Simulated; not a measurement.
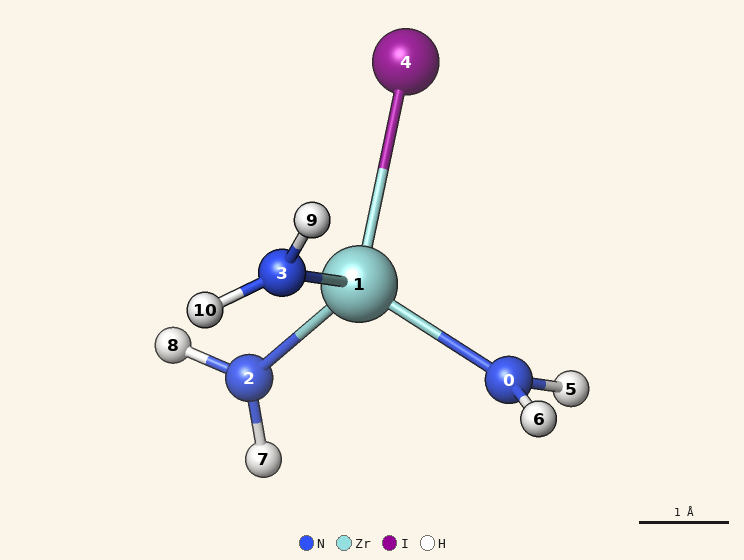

The structure as it stands in the input. Atoms are numbered from 0, in the order of the input.

Input file:

```yaml
crystal:
  periodic: [false, false, false]
  atoms:
    - {symbol: N, position_ang: [-1.270214, 1.324857, -0.467377]}
    - {symbol: Zr, position_ang: [0.344277, 0.262620, 0.122528]}
    - {symbol: N, position_ang: [-0.243212, -0.925479, 1.647723]}
    - {symbol: N, position_ang: [0.862843, -0.944095, -1.413009]}
    - {symbol: I, position_ang: [2.439950, 1.921681, 0.869777]}
    - {symbol: H, position_ang: [-1.651458, 2.104204, 0.054550]}
    - {symbol: H, position_ang: [-1.764457, 1.245323, -1.344804]}
    - {symbol: H, position_ang: [-1.175952, -1.016267, 2.024863]}
    - {symbol: H, position_ang: [0.396568, -1.459928, 2.222341]}
    - {symbol: H, position_ang: [1.325934, -0.618094, -2.252300]}
    - {symbol: H, position_ang: [0.801020, -1.951924, -1.443589]}
basis:
  gaussian: {orbitals: def2-SVP}
hamiltonian: {xc: {name: revPBE}, dispersion: d3bjatm}
md: {timestep: 1 fs, n_steps: 50, ensemble: nvt_langevin, temperature: 500, initial_velocities: maxwell_boltzmann, friction: 0.01, seed: 556}
```

It was started with:

```sh
dft run in.yaml --threads 2 --pin off --events-out ev --progress --plain --max-ram 32768MiB --backend cpu
```

What the program printed (its end):

```
mean field -13951.10776482 eV, -512.6937539568 hartree, gradient 1.3e-5 eV, S^2 0.000000; 1 other end points of the search recorded, 0 dependent functions left out
the calculation of the forces begins
reference -13951.10787649 eV, -512.6937580605 hartree; 32, 32 occupied and 97, 97 virtual orbitals, 1458 factors
md step    50: t =    50.00 fs  T =   350.1 K  F+E_penalty+E_count = -13951.67049807 eV  E_kin = 0.497754 eV  (32 SCF iters, 3 dispersion substeps)
Total energy: -13951.67060973 eV, -512.7144381257 hartree
Atom 0 at    -1.466789     1.390484    -0.317498 Å, force     1.486111    -0.112553     3.655726 eV/Å
Atom 1 at     0.249157     0.258827     0.186715 Å, force     0.248418     1.461802    -1.644915 eV/Å
Atom 2 at    -0.148211    -0.916955     1.706248 Å, force    -0.241745    -1.145087     1.186707 eV/Å
Atom 3 at     0.709333    -0.980129    -1.413687 Å, force    -1.084836     0.371040     2.573464 eV/Å
Atom 4 at     2.534805     2.004345     0.865914 Å, force    -0.711230    -0.572525    -0.242110 eV/Å
Atom 5 at    -1.988271     1.900177     0.477156 Å, force     0.889163    -0.718748    -1.311717 eV/Å
Atom 6 at    -2.039294     1.404560    -1.109559 Å, force    -1.371129     0.055077    -1.986225 eV/Å
Atom 7 at    -1.027578    -1.198657     2.124757 Å, force    -0.992009     0.243345     0.011759 eV/Å
Atom 8 at     0.478251    -1.518415     2.249453 Å, force     0.787251     0.079226    -0.121554 eV/Å
Atom 9 at     1.085041    -0.374877    -2.108619 Å, force     0.711716     0.212343    -1.665676 eV/Å
Atom 10 at     0.653319    -1.985026    -1.582973 Å, force     0.278290     0.126079    -0.455459 eV/Å
Dipole moment:    -0.786253    -0.713171    -0.092016 e Å
```

The calculation finished and met its thresholds.

The calculation behind this (11 atoms in its input) took 3.7 min of wall time on 2 threads (processor not recorded). The program was a development build.
